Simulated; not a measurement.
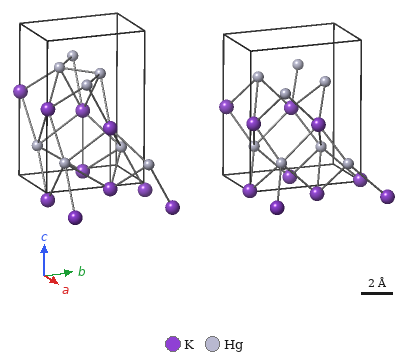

Two geometries of solid KHg (built on the tungsten carbide_187 type) (coarse preliminary run), drawn at one scale. One is the start of a relaxation, the other its converged end. The picture is a ball-and-stick view of the cell of the calculation, repeated 2 × 1 × 1 with one cell outlined, seen slightly off an axis.

Theory: DFT PBE, scalar-relativistic, plane waves, PAW. (plane-wave cutoff 420 eV; k-point mesh 6 × 4 × 4; occupations gaussian; smearing width 0.1 eV; no spin polarisation; cell and atoms relaxed; force threshold 0.015 eV/Å; at most 120 steps)

> Which geometry has the lower energy?

The left one is the relaxed one. A Hg atom moves most relative to the cell: 0.90 Å roughly along −b. Largest moves by element: Hg 0.90 Å, K 0.69 Å. Cell: a 4.609 → 4.714 Å (+2.3 %), b 7.898 → 6.972 Å (−11.7 %), c 9.690 → 10.415 Å (+7.5 %), α 90.5° → 90.0°, β 89.4° → 90.0°, γ 89.3° → 89.8°. Volume −2.9 %. Near-neighbour distances that change, for instance: Hg–Hg 4.738 → 3.053 Å, Hg–Hg 4.575 → 3.053 Å, Hg–Hg 4.503 → 3.054 Å, Hg–Hg 4.355 → 3.053 Å. Among the angles between lasting bonds that change: K–Hg–K 78.7° → 122.6°, K–Hg–K 131.7° → 173.1°, K–Hg–K 137.6° → 173.2°. Within 0.06 Å the space group is P1 at the start and Pmn2_1 at the end; at a tighter tolerance small leftover displacements or strains of the cell lower it. Over 11 accepted moves (13 points after the start) the energy falls by 0.748 eV per cell of the calculation. Largest force component: 0.27 eV/Å at the start, 0.0024 eV/Å at the end. The pressure goes from 0.27 to 0.00 GPa. The line search rejected the trial step at point 8 of the run. At 1 point the geometry stayed and the basis and grid were re-selected for the new cell (energy shift of 0.4 meV per cell of the calculation at most each time).

Cost: the PBE cell relaxation behind this (8 atoms in its input) took 10 min of wall time on one thread of AMD EPYC 9R45 (Zen 5), with a peak memory of 1.2 GiB. Command: `dft run input.yaml --threads 1 --pin off --max-ram 2560MiB --backend cpu --events-out ev --progress --plain --runs-dir out`. The host was shared, and the program was a development build.
